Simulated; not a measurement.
# Sr on the Hf(0001) surface

Sr atoms on one face of a Hf(0001) slab of four planes, one for every nine atoms of the outermost plane. The atoms were relaxed with PBEsol. Deeper planes are drawn paler.

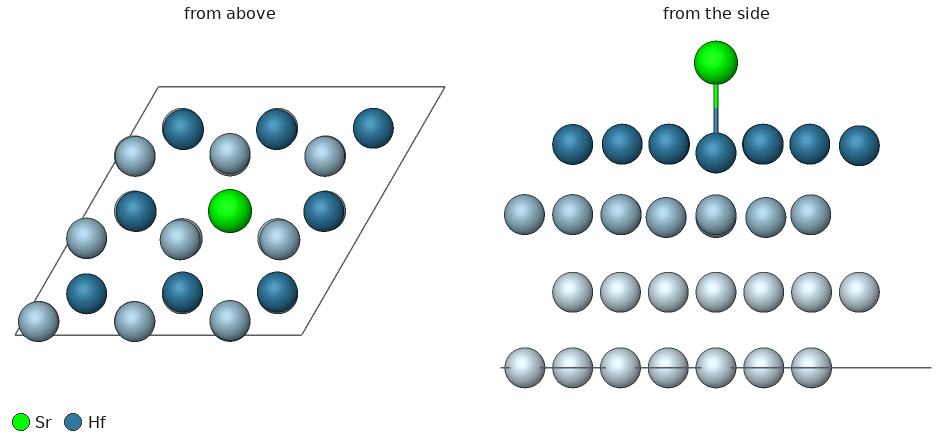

Each Sr sits on top of one atom, 2.77 Å above the outermost plane of Hf, with Sr–Hf distances of 3.02 Å. Whether another site would be lower in energy isn't told by this run.

Cost of the run (relaxation of atoms, PBEsol, SrHf36, 37 atoms, k-mesh 4×4×1, cutoff 420 eV): 64 min of wall time on 4 threads of Arm Neoverse V1, shared host.
